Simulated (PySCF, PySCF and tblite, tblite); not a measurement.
**C7H12O: conformers and averaged spectra**

Which conformers does C7H12O (`O=CC1CCCCC1`) populate, and what do their averaged NMR parameters look like?

Programs: PySCF 2.14.0 with density-fitted response routines of our own, and tblite 0.8.0. All values are computed, except where a source is named. Atoms count from 0 throughout.

### 1 The molecule as given

20 atoms, charge 0, multiplicity 1; geometry from: MMFF94s geometry.

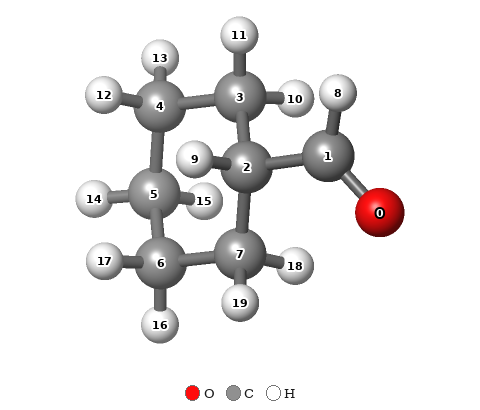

The starting geometry (oxygen red, carbon grey, hydrogen white), atoms numbered.

### 2 GFN2-xTB relaxation, conformer 1

Job settings and geometry (Å):

```
{"job": {"xc": "GFN2-xTB", "basis": "xTB", "kind": "relax"}, "charge": 0, "multiplicity": 1}
O      3.181700    -0.315800    -0.873300
C      2.472300     0.489100    -0.261800
C      1.095000     0.183700     0.277400
C      0.132600     1.311700    -0.172300
C     -1.299600     1.036400     0.300700
C     -1.797300    -0.330400    -0.170300
C     -0.847700    -1.441200     0.269100
C      0.589500    -1.178900    -0.183600
H      2.876600     1.481500     0.000800
H      1.156700     0.189600     1.373500
H      0.151400     1.402900    -1.258700
H      0.467100     2.263800     0.241300
H     -1.352600     1.095100     1.397800
H     -1.956600     1.818800    -0.098600
H     -2.798000    -0.506100     0.236300
H     -1.882500    -0.335400    -1.248900
H     -1.195200    -2.399200    -0.126100
H     -0.870900    -1.535600     1.366300
H      0.628200    -1.247400    -1.276900
H      1.244500    -1.971900     0.204100
```

Command:

```bash
OMP_NUM_THREADS=1 python ens_run.py task.json out
```

The driver reads the study from task.json and runs its stages one after another.

Output:

```text
step      E/eV     max force
  0    -684.89296    2.594
  1    -684.90080    3.449
  2    -684.96117    0.370
  3    -684.96555    0.215
  4    -684.97168    0.161
  5    -684.97301    0.149
  6    -684.97617    0.158
  7    -684.97809    0.127
  8    -684.97948    0.084
  9    -684.98028    0.076
 10    -684.98133    0.143
 11    -684.98272    0.172
 12    -684.98426    0.125
 13    -684.98541    0.089
 14    -684.98618    0.067
 15    -684.98677    0.097
 16    -684.98726    0.076
 17    -684.98762    0.040
 18    -684.98762    0.040
 19    -684.98777    0.043
 20    -684.98810    0.057
 21    -684.98821    0.029
 22    -684.98836    0.059
 23    -684.98861    0.075
 24    -684.98878    0.050
 25    -684.98890    0.021
 26    -684.98897    0.026
 27    -684.98904    0.032
 28    -684.98910    0.023
 29    -684.98917    0.023
 30    -684.98922    0.018
 31    -684.98927    0.018
 32    -684.98931    0.015
 33    -684.98935    0.015
 34    -684.98940    0.018
 35    -684.98947    0.026
 36    -684.98954    0.023
 37    -684.98958    0.013
 38    -684.98961    0.008
 39    -684.98962    0.008
 40    -684.98963    0.007
 41    -684.98964    0.007
 42    -684.98965    0.008
 43    -684.98967    0.008
 44    -684.98968    0.009
 45    -684.98969    0.009
 46    -684.98971    0.008
 47    -684.98972    0.009
 48    -684.98974    0.009
 49    -684.98976    0.010
 50    -684.98978    0.010
 51    -684.98979    0.012
 52    -684.98981    0.008
 53    -684.98981    0.006
 54    -684.98982    0.005
 55    -684.98983    0.007
 56    -684.98983    0.007
 57    -684.98984    0.005
 58    -684.98984    0.005
 59    -684.98984    0.005
 60    -684.98984    0.004
 61    -684.98985    0.004
```

The energy fell by 0.097 eV, and the atoms moved 0.06 Å (root mean square).

**GFN2-xTB relaxation, conformer 2**

Job settings and geometry (Å):

```
{"job": {"xc": "GFN2-xTB", "basis": "xTB", "kind": "relax"}, "charge": 0, "multiplicity": 1}
O     -2.433600    -0.540400    -1.247900
C     -2.114100     0.263700    -0.385500
C     -1.060600    -0.019600     0.702700
C     -0.318600    -1.324900     0.469300
C      0.707600    -1.254200    -0.644500
C      1.653800    -0.074400    -0.474800
C      0.899300     1.242100    -0.323500
C     -0.106400     1.179000     0.827900
H     -2.611500     1.233800    -0.298800
H     -1.646400    -0.097400     1.637000
H     -1.022800    -2.151200     0.271100
H      0.201800    -1.599900     1.407500
H      1.278900    -2.183200    -0.679000
H      0.198900    -1.162500    -1.618800
H      2.280400    -0.230900     0.416100
H      2.332300    -0.009700    -1.319800
H      0.383000     1.477900    -1.254800
H      1.606400     2.048600    -0.135300
H     -0.671700     2.120300     0.869500
H      0.438100     1.093400     1.778600
```

Output:

```text
step      E/eV     max force
  0    -684.88441    2.051
  1    -684.91664    2.411
  2    -684.94733    0.344
  3    -684.95169    0.184
  4    -684.95641    0.156
  5    -684.96110    0.273
  6    -684.96381    0.194
  7    -684.96578    0.130
  8    -684.96700    0.096
  9    -684.96798    0.098
 10    -684.96909    0.114
 11    -684.97073    0.161
 12    -684.97308    0.218
 13    -684.97589    0.193
 14    -684.97826    0.093
 15    -684.97960    0.076
 16    -684.98029    0.075
 17    -684.98086    0.073
 18    -684.98144    0.056
 19    -684.98193    0.051
 20    -684.98228    0.038
 21    -684.98228    0.038
 22    -684.98240    0.034
 23    -684.98263    0.068
 24    -684.98270    0.044
 25    -684.98277    0.043
 26    -684.98307    0.032
 27    -684.98318    0.031
 28    -684.98338    0.032
 29    -684.98352    0.029
 30    -684.98364    0.026
 31    -684.98375    0.022
 32    -684.98386    0.037
 33    -684.98399    0.046
 34    -684.98414    0.039
 35    -684.98430    0.033
 36    -684.98445    0.027
 37    -684.98458    0.029
 38    -684.98472    0.033
 39    -684.98491    0.034
 40    -684.98512    0.029
 41    -684.98530    0.028
 42    -684.98542    0.023
 43    -684.98550    0.017
 44    -684.98557    0.017
 45    -684.98562    0.014
 46    -684.98565    0.012
 47    -684.98567    0.011
 48    -684.98569    0.010
 49    -684.98571    0.009
 50    -684.98572    0.007
 51    -684.98573    0.007
 52    -684.98573    0.007
 53    -684.98574    0.006
 54    -684.98575    0.005
 55    -684.98575    0.005
 56    -684.98576    0.006
 57    -684.98577    0.007
 58    -684.98578    0.008
 59    -684.98578    0.005
 60    -684.98579    0.006
 61    -684.98579    0.005
 62    -684.98580    0.004
 63    -684.98580    0.004
 64    -684.98581    0.004
 65    -684.98581    0.005
 66    -684.98582    0.006
 67    -684.98582    0.006
 68    -684.98583    0.005
 69    -684.98583    0.005
 70    -684.98584    0.004
 71    -684.98584    0.006
 72    -684.98585    0.004
 73    -684.98585    0.004
```

Relaxing gained 0.101 eV and moved the atoms by 0.09 Å on average (rms).

### 3 GFN2-xTB relaxation, conformer 3

Job settings and geometry (Å):

```
{"job": {"xc": "GFN2-xTB", "basis": "xTB", "kind": "relax"}, "charge": 0, "multiplicity": 1}
O      3.485900    -0.162400     0.786900
C      2.508300    -0.099000     0.020800
C      1.090900    -0.056600     0.516600
C      0.429900     1.256900     0.034000
C     -1.049900     1.301100     0.422400
C     -1.808400     0.080500    -0.104500
C     -1.154400    -1.216400     0.360100
C      0.330400    -1.271000    -0.004400
H      2.661800    -0.090600    -1.062900
H      1.090200    -0.076900     1.614800
H      0.531700     1.349700    -1.047400
H      0.947900     2.105300     0.484400
H     -1.153100     1.359600     1.516100
H     -1.494900     2.213800     0.004000
H     -2.846900     0.126800     0.242800
H     -1.829600     0.105600    -1.186100
H     -1.678800    -2.069500    -0.077000
H     -1.261900    -1.316100     1.452000
H      0.420500    -1.338900    -1.094400
H      0.775300    -2.191100     0.401600
```

Output:

```text
step      E/eV     max force
  0    -684.87719    3.306
  1    -684.87975    4.150
  2    -684.96573    0.489
  3    -684.96940    0.194
  4    -684.97323    0.268
  5    -684.97594    0.306
  6    -684.97845    0.151
  7    -684.98028    0.143
  8    -684.98256    0.211
  9    -684.98454    0.241
 10    -684.98606    0.145
 11    -684.98724    0.080
 12    -684.98843    0.148
 13    -684.98951    0.179
 14    -684.99019    0.115
 15    -684.99054    0.043
 16    -684.99081    0.090
 17    -684.99108    0.093
 18    -684.99132    0.053
 19    -684.99155    0.046
 20    -684.99178    0.077
 21    -684.99202    0.094
 22    -684.99222    0.063
 23    -684.99235    0.031
 24    -684.99235    0.031
 25    -684.99240    0.026
 26    -684.99249    0.047
 27    -684.99252    0.017
 28    -684.99254    0.019
 29    -684.99258    0.015
 30    -684.99260    0.011
 31    -684.99263    0.017
 32    -684.99265    0.023
 33    -684.99268    0.021
 34    -684.99271    0.011
 35    -684.99272    0.008
 36    -684.99274    0.008
 37    -684.99274    0.008
 38    -684.99275    0.005
 39    -684.99276    0.005
 40    -684.99276    0.005
 41    -684.99276    0.005
 42    -684.99277    0.004
 43    -684.99277    0.004
```

The energy fell by 0.116 eV, and the atoms moved 0.05 Å (root mean square).

GFN2-xTB relaxation, conformer 4:

Job settings and geometry (Å):

```
{"job": {"xc": "GFN2-xTB", "basis": "xTB", "kind": "relax"}, "charge": 0, "multiplicity": 1}
O      3.293800     0.449800    -0.270600
C      2.067000     0.381100    -0.450700
C      1.119600    -0.095400     0.636200
C      0.133700     1.034700     0.996700
C     -0.971000     1.237000    -0.021800
C     -1.691900    -0.064200    -0.368100
C     -0.707300    -1.132200    -0.833900
C      0.405600    -1.370000     0.199200
H      1.631600     0.651500    -1.409800
H      1.721200    -0.322000     1.517500
H      0.670900     1.968800     1.151600
H     -0.336900     0.774300     1.968100
H     -1.698600     1.968900     0.363700
H     -0.540400     1.668700    -0.946200
H     -2.233200    -0.412700     0.519800
H     -2.435700     0.119100    -1.135000
H     -0.266900    -0.835200    -1.786400
H     -1.249200    -2.077700    -1.009300
H      1.121200    -2.086900    -0.210800
H     -0.038400    -1.846900     1.086700
```

Output:

```text
step      E/eV     max force
  0    -684.80253    3.069
  1    -684.82248    3.954
  2    -684.89825    0.515
  3    -684.90158    0.140
  4    -684.90387    0.209
  5    -684.90593    0.236
  6    -684.90769    0.137
  7    -684.90904    0.120
  8    -684.91046    0.144
  9    -684.91168    0.158
 10    -684.91269    0.131
 11    -684.91377    0.107
 12    -684.91526    0.178
 13    -684.91712    0.217
 14    -684.91868    0.132
 15    -684.91950    0.053
 16    -684.91999    0.068
 17    -684.92040    0.085
 18    -684.92074    0.077
 19    -684.92098    0.041
 20    -684.92116    0.058
 21    -684.92133    0.076
 22    -684.92146    0.054
 23    -684.92153    0.019
 24    -684.92153    0.019
 25    -684.92156    0.018
 26    -684.92159    0.013
 27    -684.92161    0.014
 28    -684.92165    0.016
 29    -684.92168    0.015
 30    -684.92172    0.017
 31    -684.92177    0.022
 32    -684.92183    0.024
 33    -684.92190    0.023
 34    -684.92197    0.024
 35    -684.92205    0.024
 36    -684.92212    0.017
 37    -684.92216    0.014
 38    -684.92220    0.012
 39    -684.92223    0.012
 40    -684.92226    0.012
 41    -684.92227    0.008
 42    -684.92228    0.008
 43    -684.92229    0.007
 44    -684.92231    0.009
 45    -684.92232    0.008
 46    -684.92233    0.008
 47    -684.92234    0.008
 48    -684.92234    0.005
 49    -684.92235    0.004
 50    -684.92235    0.003
```

Relaxing gained 0.120 eV and moved the atoms by 0.06 Å on average (rms).

### 4 DFT optimisation, start 1: PBE0-D3(BJ)/def2-SVP

Job settings and geometry (Å):

```
{"job": {"kind": "geom", "xc": "PBE0", "basis": "def2-SVP", "d3": "d3bj", "grid": 1, "maxiter": 40}, "charge": 0, "multiplicity": 1}
O      3.167093    -0.279002    -0.845289
C      2.472596     0.463815    -0.211419
C      1.075513     0.179069     0.264481
C      0.130438     1.295599    -0.198336
C     -1.283623     1.032955     0.311217
C     -1.783135    -0.325576    -0.171403
C     -0.844108    -1.435528     0.291911
C      0.572544    -1.181890    -0.212236
H      2.833584     1.473399     0.078460
H      1.109022     0.195331     1.362178
H      0.122546     1.326279    -1.290165
H      0.487692     2.261949     0.164479
H     -1.285523     1.053211     1.403541
H     -1.951540     1.822043    -0.039720
H     -2.790338    -0.506526     0.208878
H     -1.832297    -0.325425    -1.262512
H     -1.198583    -2.400083    -0.075790
H     -0.840959    -1.475145     1.384059
H      0.585627    -1.200008    -1.303846
H      1.248303    -1.963789     0.138478
```

Output:

```text
step      E/eV     max force
  0     -9484.55759   0.8856
  1     -9484.60653   0.2626
  2     -9484.60818   0.1199
  3     -9484.60863   0.1985
  4     -9484.60896   0.0248
  5     -9484.60895   0.0054
```

It took 91 s on 1 thread of Arm Neoverse V2, shared host; peak memory 0.72 GiB.

Gain 0.051 eV; displacement 0.03 Å root mean square.

### 5 DFT optimisation, start 2: PBE0-D3(BJ)/def2-SVP

Job settings and geometry (Å):

```
{"job": {"kind": "geom", "xc": "PBE0", "basis": "def2-SVP", "d3": "d3bj", "grid": 1, "maxiter": 40}, "charge": 0, "multiplicity": 1}
O     -2.436808    -0.575448    -1.212822
C     -2.034054     0.233435    -0.425798
C     -1.059632    -0.020356     0.694155
C     -0.297590    -1.334310     0.508252
C      0.683418    -1.234920    -0.657038
C      1.640368    -0.063267    -0.461524
C      0.859667     1.239923    -0.322915
C     -0.097363     1.158789     0.863113
H     -2.398562     1.282392    -0.453142
H     -1.686122    -0.090542     1.595216
H     -1.010630    -2.138349     0.319381
H      0.246066    -1.565394     1.427076
H      1.246313    -2.166651    -0.740030
H      0.125145    -1.098532    -1.584741
H      2.236659    -0.224521     0.440208
H      2.325702     0.002095    -1.308716
H      0.289372     1.419480    -1.237724
H      1.547445     2.076977    -0.185134
H     -0.661591     2.089764     0.957531
H      0.477049     1.020112     1.781615
```

Output:

```text
step      E/eV     max force
  0     -9484.55104   0.7226
  1     -9484.59750   0.2790
  2     -9484.60231   0.3778
  3     -9484.60680   0.1800
  4     -9484.60686   0.0762
  5     -9484.60744   0.0196
```

Run time: 93 s. Hardware: 1 thread of Arm Neoverse V2, shared host; peak memory 0.73 GiB.

The energy fell by 0.056 eV, and the atoms moved 0.06 Å (root mean square).

### 6 DFT optimisation, start 3: PBE0-D3(BJ)/def2-SVP

Job settings and geometry (Å):

```
{"job": {"kind": "geom", "xc": "PBE0", "basis": "def2-SVP", "d3": "d3bj", "grid": 1, "maxiter": 40}, "charge": 0, "multiplicity": 1}
O      3.469495    -0.158821     0.782062
C      2.506838    -0.103358     0.070221
C      1.077781    -0.052111     0.527321
C      0.425850     1.242524     0.025190
C     -1.043756     1.292234     0.432027
C     -1.793143     0.081783    -0.115845
C     -1.149270    -1.208566     0.381540
C      0.320156    -1.266330    -0.024887
H      2.615130    -0.085376    -1.034362
H      1.055564    -0.073104     1.621254
H      0.504308     1.286674    -1.063925
H      0.956572     2.103371     0.437168
H     -1.118737     1.303000     1.521563
H     -1.495119     2.212568     0.056359
H     -2.838792     0.120087     0.195086
H     -1.767898     0.102811    -1.207804
H     -1.675990    -2.071718    -0.029993
H     -1.226961    -1.256873     1.469775
H      0.396864    -1.273780    -1.114911
H      0.775959    -2.184337     0.351767
```

Output:

```text
step      E/eV     max force
  0     -9484.50403   0.7162
  1     -9484.55056   0.2546
  2     -9484.55152   0.0972
  3     -9484.55202   0.1580
  4     -9484.55225   0.0387
  5     -9484.55239   0.0155
```

Run time: 89 s. Hardware: 1 thread of Arm Neoverse V2, shared host; peak memory 0.71 GiB.

Relaxing gained 0.048 eV and moved the atoms by 0.03 Å on average (rms).

### 7 DFT optimisation, start 4: PBE0-D3(BJ)/def2-SVP

Job settings and geometry (Å):

```
{"job": {"kind": "geom", "xc": "PBE0", "basis": "def2-SVP", "d3": "d3bj", "grid": 1, "maxiter": 40}, "charge": 0, "multiplicity": 1}
O      3.232964     0.475111    -0.356783
C      2.041363     0.379842    -0.458477
C      1.123717    -0.089891     0.635870
C      0.122064     1.010070     1.021754
C     -0.945602     1.239732    -0.044286
C     -1.674515    -0.061127    -0.364317
C     -0.685761    -1.120522    -0.839793
C      0.384405    -1.371214     0.218943
H      1.536928     0.644743    -1.406122
H      1.752517    -0.313808     1.505135
H      0.661830     1.939204     1.217583
H     -0.367100     0.707833     1.951023
H     -1.657954     1.983179     0.319835
H     -0.492447     1.638919    -0.953097
H     -2.185141    -0.419590     0.532679
H     -2.430523     0.114473    -1.132037
H     -0.224364    -0.798009    -1.774524
H     -1.212927    -2.055671    -1.040667
H      1.107620    -2.104278    -0.145172
H     -0.092221    -1.788317     1.109419
```

Output:

```text
step      E/eV     max force
  0     -9484.41300   0.7093
  1     -9484.45675   0.1493
  2     -9484.45777   0.0585
  3     -9484.45776   0.0710
  4     -9484.45780   0.0217
```

Wall time 75 s (1 thread of Arm Neoverse V2, shared host); peak memory 0.73 GiB.

The energy fell by 0.045 eV, and the atoms moved 0.04 Å (root mean square).

### 8 Shieldings, conformer 1: PBE0/pcSseg-1

Job settings and geometry (Å):

```
{"job": {"xc": "PBE0", "basis": "pcSseg-1", "kind": "nmr", "pop": true}, "charge": 0, "multiplicity": 1}
O      3.162514    -0.270541    -0.874606
C      2.481554     0.469065    -0.216418
C      1.080066     0.175837     0.248141
C      0.130871     1.300543    -0.186825
C     -1.291370     1.038923     0.296151
C     -1.792991    -0.328350    -0.157010
C     -0.847381    -1.442385     0.280654
C      0.577502    -1.189995    -0.198958
H      2.870384     1.475872     0.097755
H      1.128300     0.204782     1.357083
H      0.137734     1.362277    -1.290336
H      0.494557     2.273456     0.184123
H     -1.311162     1.087064     1.400132
H     -1.963119     1.835693    -0.061832
H     -2.808459    -0.509916     0.230352
H     -1.875163    -0.335633    -1.259220
H     -1.204529    -2.416458    -0.090277
H     -0.854357    -1.511123     1.383959
H      0.617440    -1.232898    -1.301325
H      1.262461    -1.975534     0.155424
```

Output:

```text
coarse grid: 16128 points
cycle   1  E = -348.5477558428  dE =  9.992e-01  |g| = 7.940e-01  |ddm| = 3.890e+00
cycle   2  E = -348.1765178602  dE =  3.712e-01  |g| = 1.595e+00  |ddm| = 2.405e+00
cycle   3  E = -348.6764574239  dE = -4.999e-01  |g| = 1.594e-01  |ddm| = 1.851e+00
cycle   4  E = -348.6815017719  dE = -5.044e-03  |g| = 7.654e-02  |ddm| = 2.035e-01
cycle   5  E = -348.6828220917  dE = -1.320e-03  |g| = 1.250e-02  |ddm| = 8.010e-02
cycle   6  E = -348.6828547575  dE = -3.267e-05  |g| = 3.385e-03  |ddm| = 1.328e-02
cycle   7  E = -348.6828570852  dE = -2.328e-06  |g| = 9.225e-04  |ddm| = 4.810e-03
final grid: 154128 points
cycle   8  E = -348.7430566486  dE = -2.946e-05  |g| = 1.375e-02  |ddm| = 2.896e-02
cycle   9  E = -348.7429673420  dE =  8.931e-05  |g| = 2.548e-02  |ddm| = 3.215e-02
cycle  10  E = -348.7430954963  dE = -1.282e-04  |g| = 2.778e-03  |ddm| = 2.226e-02
cycle  11  E = -348.7430971529  dE = -1.657e-06  |g| = 2.903e-04  |ddm| = 2.407e-03
cycle  12  E = -348.7430971706  dE = -1.774e-08  |g| = 8.984e-05  |ddm| = 4.136e-04
cycle  13  E = -348.7430971723  dE = -1.706e-09  |g| = 2.641e-05  |ddm| = 9.584e-05
cycle  14  E = -348.7430971725  dE = -1.580e-10  |g| = 4.930e-06  |ddm| = 2.676e-05
converged SCF energy = -348.7430971725

GIAO shielding tensors (ppm)
atom      isotropic    diamagn.    paramagn.     s11        s22        s33       span
  0 O     -349.837     398.477    -748.314   -976.178   -447.793    374.461   1350.639
  1 C      -22.504     245.759    -268.263   -120.871    -29.226     82.584    203.456
  2 C      131.490     251.350    -119.860    102.709    136.099    155.662     52.953
  3 C      156.109     248.175     -92.066    151.360    156.249    160.718      9.358
  4 C      155.397     245.974     -90.577    152.498    156.432    157.262      4.764
  5 C      156.019     246.573     -90.554    152.266    157.288    158.503      6.237
  6 C      157.129     246.098     -88.969    153.092    158.160    160.134      7.042
  7 C      157.794     246.541     -88.747    152.248    157.871    163.262     11.013
  8 H       21.555      26.584      -5.029     19.018     19.805     25.841      6.823
  9 H       29.639      32.238      -2.599     25.876     28.674     34.367      8.491
 10 H       30.530      31.379      -0.849     27.343     28.297     35.951      8.608
 11 H       29.326      30.847      -1.521     25.199     26.746     36.032     10.833
 12 H       30.053      30.407      -0.354     26.169     28.150     35.840      9.671
 13 H       29.495      29.185       0.310     24.541     27.441     36.502     11.961
 14 H       29.696      28.861       0.835     24.856     27.553     36.680     11.824
 15 H       30.215      30.181       0.035     26.447     28.186     36.014      9.567
 16 H       29.568      29.226       0.342     24.495     27.554     36.655     12.160
 17 H       30.194      30.414      -0.220     26.471     28.090     36.021      9.550
 18 H       30.236      31.541      -1.305     26.453     28.582     35.671      9.218
 19 H       29.496      30.802      -1.306     24.577     27.871     36.041     11.464
```

Run time: 34 s. Hardware: 1 thread of Arm Neoverse V2, shared host; peak memory 1 GiB.

In short: HOMO -7.29 eV, LUMO -0.55 eV; dipole 2.86 D.

(Part 1 of 4 ends here.)
